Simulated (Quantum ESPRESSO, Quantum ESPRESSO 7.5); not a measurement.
**SrTiO3, cubic perovskite type, strained in the (001) plane: a series in biaxial strain in the plane**

What law, if any, do the results for SrTiO3, cubic perovskite type, strained in the (001) plane follow against biaxial strain in the plane?

Program: Quantum ESPRESSO 7.5. Level of theory: plane-wave DFT, PBE, GBRV ultrasoft pseudopotentials. Results are calculated unless marked as measured.

## Step 1: The starting structure

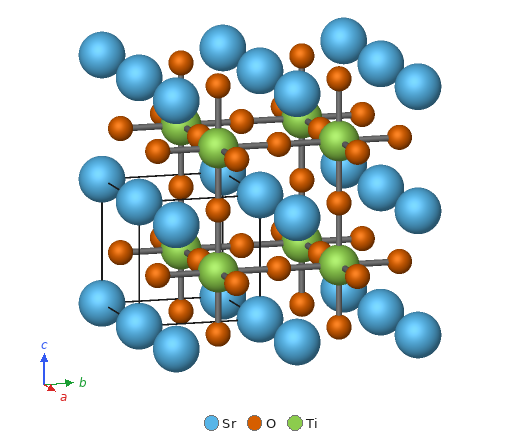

The cell as given, from the side, with the c axis up (strontium blue, oxygen orange, titanium green). 2×2×2 cells are drawn. Some periodic images of atoms are drawn too.

Set-up: The cubic cell is relaxed first; each member is held at its strain in the plane while the axis along [001] relaxes. pwcond (ikind = 0) gives the complex bands along [001] at three points across. Fixed occupations.

Members -2, -1, 0, 1 and 2 took the same steps and show in the table alone.

## Step 2: Variable-cell relaxation of the reference

The bulk crystal is relaxed in cell and atoms; the members are built on its lattice constants.

The input, ref.vc.in:

```
&control
  prefix = 'ref.vc'
  outdir = './out'
  pseudo_dir = './pseudo'
  nstep = 40
  forc_conv_thr = 0.001
  calculation = 'vc-relax'
/
&system
  ibrav = 0
  nat = 5
  ntyp = 3
  ecutwfc = 50
  ecutrho = 250
  occupations = 'fixed'
/
&electrons
  conv_thr = 1e-10
  mixing_beta = 0.6
  electron_maxstep = 120
/
&ions
/
&cell
  press_conv_thr = 0.2
/
ATOMIC_SPECIES
  Sr  87.6200  sr_pbe_v1.uspp.F.UPF
  O   15.9990  o_pbe_v1.2.uspp.F.UPF
  Ti  47.8670  ti_pbe_v1.4.uspp.F.UPF
CELL_PARAMETERS angstrom
  3.94000000000000 0.00000000000000 0.00000000000000
  0.00000000000000 3.94000000000000 0.00000000000000
  0.00000000000000 0.00000000000000 3.94000000000000
ATOMIC_POSITIONS crystal
  Sr  0.000000000000 0.000000000000 0.000000000000
  O   0.500000000000 0.500000000000 0.000000000000
  Ti  0.500000000000 0.500000000000 0.500000000000
  O   0.500000000000 0.000000000000 0.500000000000
  O   0.000000000000 0.500000000000 0.500000000000
K_POINTS automatic
  6 6 6 0 0 0
```

On the command line:

```console
$ OMP_NUM_THREADS=1 mpirun -n 4 pw.x -nk 4 -in ref.vc.in > ref.vc.out
```

Log:

```text
Program PWSCF v.7.5 starts
[citation notice left out]

     Parallel version (MPI & OpenMP), running on       4 processor cores
     Number of MPI processes:                 4
     Threads/MPI process:                     1

     MPI processes distributed on     1 nodes
[...]
Current dimensions of program PWSCF are:
     Max number of different atomic species (ntypx) = 10
     Max number of k-points (npk) =  40000
     Max angular momentum in pseudopotentials (lmaxx) =  4
     Message from routine setup:
     using ibrav=0 with symmetry is DISCOURAGED, use correct ibrav instead

     K-points division:     npool     =       4
     Subspace diagonalization in iterative solution of the eigenvalue problem:
     a serial algorithm will be used

     G-vector sticks info
     --------------------
     sticks:   dense  smooth     PW     G-vecs:    dense   smooth      PW
     Sum        1101     877    277                27609    19597    3287

     Using Slab Decomposition

     bravais-lattice index     =            0
     lattice parameter (alat)  =       7.4455  a.u.
     unit-cell volume          =     412.7483 (a.u.)^3
     number of atoms/cell      =            5
     number of atomic types    =            3
     number of electrons       =        40.00
     number of Kohn-Sham states=           20
     kinetic-energy cutoff     =      50.0000  Ry
     charge density cutoff     =     250.0000  Ry
     scf convergence threshold =      1.0E-10
     mixing beta               =       0.6000
     number of iterations used =            8  plain     mixing
     energy convergence thresh.=      1.0E-04
     force convergence thresh. =      1.0E-03
     press convergence thresh. =      2.0E-01
     Exchange-correlation=  SLA  PW   PBX  PBC
                           (   1   4   3   4   0   0   0)
     nstep                     =           40

     celldm(1)=   7.445521  celldm(2)=   0.000000  celldm(3)=   0.000000
     celldm(4)=   0.000000  celldm(5)=   0.000000  celldm(6)=   0.000000

     crystal axes: (cart. coord. in units of alat)
               a(1) = (   1.000000   0.000000   0.000000 )
               a(2) = (   0.000000   1.000000   0.000000 )
               a(3) = (   0.000000   0.000000   1.000000 )

     reciprocal axes: (cart. coord. in units 2 pi/alat)
               b(1) = (  1.000000  0.000000  0.000000 )
               b(2) = (  0.000000  1.000000  0.000000 )
               b(3) = (  0.000000  0.000000  1.000000 )

     PseudoPot. # 1 for Sr read from file:
     ./pseudo/sr_pbe_v1.uspp.F.UPF
     Pseudo is Ultrasoft + core correction, Zval = 10.0
     Generated by new atomic code, or converted to UPF format
     Using radial grid of  883 points,  6 beta functions with:
                l(1) =   0
                l(2) =   0
                l(3) =   1
                l(4) =   1
                l(5) =   2
                l(6) =   2
     Q(r) pseudized with  6 coefficients,  rinner =    1.400   1.400   1.400
                                                       1.400   1.400

     PseudoPot. # 2 for O  read from file:
     ./pseudo/o_pbe_v1.2.uspp.F.UPF
     Pseudo is Ultrasoft + core correction, Zval =  6.0
     Generated by new atomic code, or converted to UPF format
     Using radial grid of  737 points,  5 beta functions with:
                l(1) =   0
                l(2) =   0
                l(3) =   1
                l(4) =   1
                l(5) =   2
     Q(r) pseudized with  8 coefficients,  rinner =    0.900   0.900   0.900
                                                       0.900   0.900

     PseudoPot. # 3 for Ti read from file:
     ./pseudo/ti_pbe_v1.4.uspp.F.UPF
     Pseudo is Ultrasoft + core correction, Zval = 12.0
     Generated by new atomic code, or converted to UPF format
     Using radial grid of  851 points,  6 beta functions with:
                l(1) =   0
                l(2) =   0
                l(3) =   1
                l(4) =   1
                l(5) =   2
                l(6) =   2
     Q(r) pseudized with  6 coefficients,  rinner =    1.000   1.000   1.000
                                                       1.000   1.000

     atomic species   valence    mass     pseudopotential
     Sr               10.00    87.62000     Sr( 1.00)
     O                 6.00    15.99900     O ( 1.00)
     Ti               12.00    47.86700     Ti( 1.00)

     48 Sym. Ops., with inversion, found

   Cartesian axes

     site n.     atom                  positions (alat units)
         1        Sr     tau(   1) = (   0.0000000   0.0000000   0.0000000  )
         2        O      tau(   2) = (   0.5000000   0.5000000   0.0000000  )
         3        Ti     tau(   3) = (   0.5000000   0.5000000   0.5000000  )
         4        O      tau(   4) = (   0.5000000   0.0000000   0.5000000  )
         5        O      tau(   5) = (   0.0000000   0.5000000   0.5000000  )

     number of k points=    20
                       cart. coord. in units 2pi/alat
        k(    1) = (   0.0000000   0.0000000   0.0000000), wk =   0.0092593
        k(    2) = (   0.0000000   0.0000000   0.1666667), wk =   0.0555556
        k(    3) = (   0.0000000   0.0000000   0.3333333), wk =   0.0555556
        k(    4) = (   0.0000000   0.0000000  -0.5000000), wk =   0.0277778
        k(    5) = (   0.0000000   0.1666667   0.1666667), wk =   0.1111111
        k(    6) = (   0.0000000   0.1666667   0.3333333), wk =   0.2222222
        k(    7) = (   0.0000000   0.1666667  -0.5000000), wk =   0.1111111
        k(    8) = (   0.0000000   0.3333333   0.3333333), wk =   0.1111111
        k(    9) = (   0.0000000   0.3333333  -0.5000000), wk =   0.1111111
        k(   10) = (   0.0000000  -0.5000000  -0.5000000), wk =   0.0277778
[...]
k(   20) = (  -0.5000000  -0.5000000  -0.5000000), wk =   0.0092593

     Dense  grid:    27609 G-vectors     FFT dimensions: (  40,  40,  40)

     Smooth grid:    19597 G-vectors     FFT dimensions: (  36,  36,  36)

     Estimated max dynamical RAM per process >      53.77 MB

     Estimated total dynamical RAM >     194.88 MB

     Check: negative core charge=   -0.000006

     Initial potential from superposition of free atoms

     starting charge      38.9663, renormalised to      40.0000

     negative rho (up, down):  6.613E-02 0.000E+00
     Starting wfcs are   35 randomized atomic wfcs

     total cpu time spent up to now is        2.2 secs

     per-process dynamical memory:    51.1 Mb

     Self-consistent Calculation

     iteration #  1     ecut=    50.00 Ry     beta= 0.60
     Davidson diagonalization with overlap
[...]
b(3) = (  0.000000  0.000000  1.000807 )

     PseudoPot. # 1 for Sr read from file:
     ./pseudo/sr_pbe_v1.uspp.F.UPF
     Pseudo is Ultrasoft + core correction, Zval = 10.0
     Generated by new atomic code, or converted to UPF format
     Using radial grid of  883 points,  6 beta functions with:
                l(1) =   0
                l(2) =   0
                l(3) =   1
                l(4) =   1
                l(5) =   2
                l(6) =   2
     Q(r) pseudized with  6 coefficients,  rinner =    1.400   1.400   1.400
                                                       1.400   1.400

     PseudoPot. # 2 for O  read from file:
     ./pseudo/o_pbe_v1.2.uspp.F.UPF
     Pseudo is Ultrasoft + core correction, Zval =  6.0
     Generated by new atomic code, or converted to UPF format
     Using radial grid of  737 points,  5 beta functions with:
                l(1) =   0
                l(2) =   0
                l(3) =   1
                l(4) =   1
                l(5) =   2
     Q(r) pseudized with  8 coefficients,  rinner =    0.900   0.900   0.900
                                                       0.900   0.900

     PseudoPot. # 3 for Ti read from file:
     ./pseudo/ti_pbe_v1.4.uspp.F.UPF
     Pseudo is Ultrasoft + core correction, Zval = 12.0
     Generated by new atomic code, or converted to UPF format
     Using radial grid of  851 points,  6 beta functions with:
                l(1) =   0
                l(2) =   0
                l(3) =   1
                l(4) =   1
                l(5) =   2
                l(6) =   2
     Q(r) pseudized with  6 coefficients,  rinner =    1.000   1.000   1.000
                                                       1.000   1.000

     atomic species   valence    mass     pseudopotential
     Sr               10.00    87.62000     Sr( 1.00)
     O                 6.00    15.99900     O ( 1.00)
     Ti               12.00    47.86700     Ti( 1.00)

     48 Sym. Ops., with inversion, found

   Cartesian axes

     site n.     atom                  positions (alat units)
         1        Sr     tau(   1) = (   0.0000000   0.0000000   0.0000000  )
         2        O      tau(   2) = (   0.4995969   0.4995969   0.0000000  )
         3        Ti     tau(   3) = (   0.4995969   0.4995969   0.4995969  )
         4        O      tau(   4) = (   0.4995969   0.0000000   0.4995969  )
         5        O      tau(   5) = (   0.0000000   0.4995969   0.4995969  )

     number of k points=    20
                       cart. coord. in units 2pi/alat
        k(    1) = (   0.0000000   0.0000000   0.0000000), wk =   0.0092593
        k(    2) = (   0.0000000   0.0000000   0.1668011), wk =   0.0555556
        k(    3) = (   0.0000000   0.0000000   0.3336023), wk =   0.0555556
        k(    4) = (   0.0000000   0.0000000  -0.5004034), wk =   0.0277778
        k(    5) = (   0.0000000   0.1668011   0.1668011), wk =   0.1111111
        k(    6) = (   0.0000000   0.1668011   0.3336023), wk =   0.2222222
        k(    7) = (   0.0000000   0.1668011  -0.5004034), wk =   0.1111111
        k(    8) = (   0.0000000   0.3336023   0.3336023), wk =   0.1111111
        k(    9) = (   0.0000000   0.3336023  -0.5004034), wk =   0.1111111
        k(   10) = (   0.0000000  -0.5004034  -0.5004034), wk =   0.0277778
[...]
k(   20) = (  -0.5004034  -0.5004034  -0.5004034), wk =   0.0092593

     Dense  grid:    27609 G-vectors     FFT dimensions: (  40,  40,  40)

     Smooth grid:    19597 G-vectors     FFT dimensions: (  36,  36,  36)

     Estimated max dynamical RAM per process >      54.39 MB

     Estimated total dynamical RAM >     197.33 MB

     Check: negative core charge=   -0.000006

     Initial potential from superposition of free atoms

     starting charge      38.9663, renormalised to      40.0000

     negative rho (up, down):  6.619E-02 0.000E+00
     Starting wfcs are   35 randomized atomic wfcs

     total cpu time spent up to now is       19.3 secs

     per-process dynamical memory:    57.0 Mb

     Self-consistent Calculation

     iteration #  1     ecut=    50.00 Ry     beta= 0.60
     Davidson diagonalization with overlap
     ethr =  1.00E-06,  avg # of iterations =  7.4

     negative rho (up, down):  6.478E-02 0.000E+00

     total cpu time spent up to now is       20.3 secs

     total energy              =    -286.60808777 Ry
     estimated scf accuracy    <       0.93846629 Ry

[...]
iteration # 23     ecut=    50.00 Ry     beta= 0.60
[...]
negative rho (up, down):  6.732E-02 0.000E+00

[...]
End of self-consistent calculation

          k = 0.0000 0.0000 0.0000 (  2517 PWs)   bands (ev):

   -46.7908 -23.0755 -23.0385 -23.0385 -23.0385  -7.5742  -6.6053  -6.6053
    -5.0624  -5.0624  -5.0624   6.9243   6.9243   6.9243   8.5877   8.5877
     8.5877   9.3586   9.3586   9.3586

          k = 0.0000 0.0000 0.1668 (  2473 PWs)   bands (ev):

   -46.7906 -23.1141 -23.0378 -23.0378 -23.0100  -7.5906  -6.6062  -6.5961
    -5.0517  -5.0517  -4.8940   6.5850   6.9128   6.9128   8.2616   8.2616
     8.3709   8.6260   9.2146   9.2146

          k = 0.0000 0.0000 0.3336 (  2457 PWs)   bands (ev):

   -46.7901 -23.1616 -23.0364 -23.0364 -22.9824  -7.7045  -6.5777  -6.4485
    -5.0301  -5.0301  -4.6197   5.8643   6.9091   6.9091   7.6509   7.7002
     7.7002   7.9901   9.0550   9.0550

          k = 0.0000 0.0000-0.5004 (  2416 PWs)   bands (ev):

   -46.7899 -23.1816 -23.0357 -23.0357 -22.9722  -7.7807  -6.5685  -6.3203
    -5.0192  -5.0192  -4.5039   5.4839   6.9338   6.9338   7.2970   7.4338
     7.4338   7.8198   8.9954   8.9954

          k = 0.0000 0.1668 0.1668 (  2464 PWs)   bands (ev):

   -46.7904 -23.1225 -23.0533 -23.0371 -22.9959  -7.5578  -6.6532  -6.5710
    -5.0405  -4.9571  -4.8483   6.3976   6.7414   6.9042   7.5946   8.0291
     8.4528   8.5730   8.9039   8.9906

          k = 0.0000 0.1668 0.3336 (  2444 PWs)   bands (ev):

   -46.7899 -23.1505 -23.0552 -23.0358 -22.9852  -7.5866  -6.6063  -6.5035
    -5.0178  -4.9200  -4.6532   5.8188   6.4991   6.8781   6.9069   7.5605
     7.9069   8.5292   8.7476   8.7784

[...]
highest occupied level (ev):     9.7218

!    total energy              =    -287.01486231 Ry
     estimated scf accuracy    <          2.7E-14 Ry

     The total energy is the sum of the following terms:
     one-electron contribution =     -79.38388025 Ry
     hartree contribution      =      61.57527950 Ry
     xc contribution           =     -58.41728432 Ry
     ewald contribution        =    -210.78897724 Ry

     convergence has been achieved in  23 iterations

     negative rho (up, down):  6.732E-02 0.000E+00

     Forces acting on atoms (cartesian axes, Ry/au):

     atom    1 type  1   force =     0.00000000    0.00000000    0.00000000
     atom    2 type  2   force =     0.00000000    0.00000000    0.00000000
     atom    3 type  3   force =     0.00000000    0.00000000    0.00000000
     atom    4 type  2   force =     0.00000000    0.00000000    0.00000000
     atom    5 type  2   force =     0.00000000    0.00000000    0.00000000

     Total force =     0.000000     Total SCF correction =     0.000000

     Computing stress (Cartesian axis) and pressure

     negative rho (up, down):  6.732E-02 0.000E+00
          total   stress  (Ry/bohr**3)                   (kbar)     P=        0.01
   0.00000010   0.00000000   0.00000000            0.01        0.00        0.00
   0.00000000   0.00000010   0.00000000            0.00        0.01        0.00
   0.00000000   0.00000000   0.00000010            0.00        0.00        0.01

[...]
=------------------------------------------------------------------------------=
   JOB DONE.
=------------------------------------------------------------------------------=
```

Elapsed: 33 s, on 4 MPI ranks of Intel Xeon at 2.70GHz, shared host; peak memory 0.4 GiB; 2.2 min of CPU time.

Little changed from the start: no atom moved by 0.005 Å and no cell edge by 0.1 %.

 The last row is no step: it is a fresh SCF in the final cell with a new plane-wave basis, +0 meV from the row before.

This step gave:

```
free energy                    : -3905.0361 eV
valence top, on the run's zero : 9.722 eV
```

(Continued in part 2 of 8.)

[Logs are printed without paths, hosts, clocks, repeated set-up lines and the standing remarks that a program may print on its own settings, such as how far it seeks lower states.]

[Hosts, paths, dates, database ids (printed as entryN), source tags and the programs' standing remarks are cut or masked in the printed files.]

[Maps of the electrostatic potential energy from the unnamed code leave out the sawtooth potential of an applied field or a dipole correction, so their vacuum need not be flat; planar profiles and work functions include it.]
